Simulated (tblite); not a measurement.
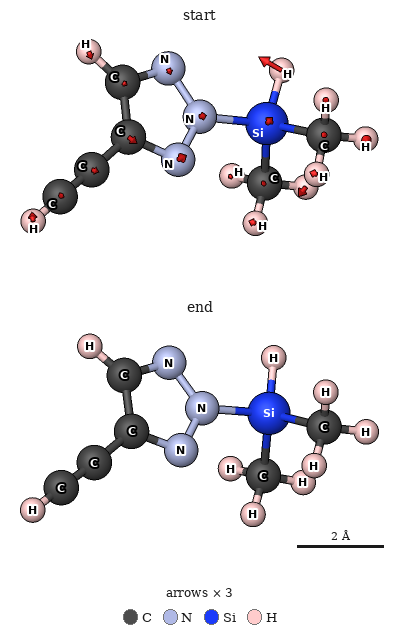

The structure of C6H9N3Si before (top) and after (bottom) a relaxation, at one scale. The red arrows give the displacements, 3 times their true length.

The picture is a ball-and-stick view, seen at a tilt.

Theory: GFN2-xTB geometry optimisation, gas phase (tblite 0.8.0). 

### Describe what moved and what it gained.

The largest move after the best rigid fit is that of an H atom, 0.22 Å. By element the largest moves are H 0.22 Å, N 0.10 Å, C 0.09 Å, Si 0.08 Å. Among the contacts that change: N–N 1.358 → 1.318 Å, C–Si 1.864 → 1.897 Å, H–Si 1.493 → 1.463 Å, C–N 1.339 → 1.315 Å. Bond angles that change, for instance: N–Si–H 110.8° → 102.3°, C–Si–H 107.0° → 114.4°, C–Si–H 108.3° → 114.4°. After 41 geometry steps the energy has fallen by 0.307 eV. Cost: 0.3 s on 1 thread of Arm Neoverse V2, on a shared host.
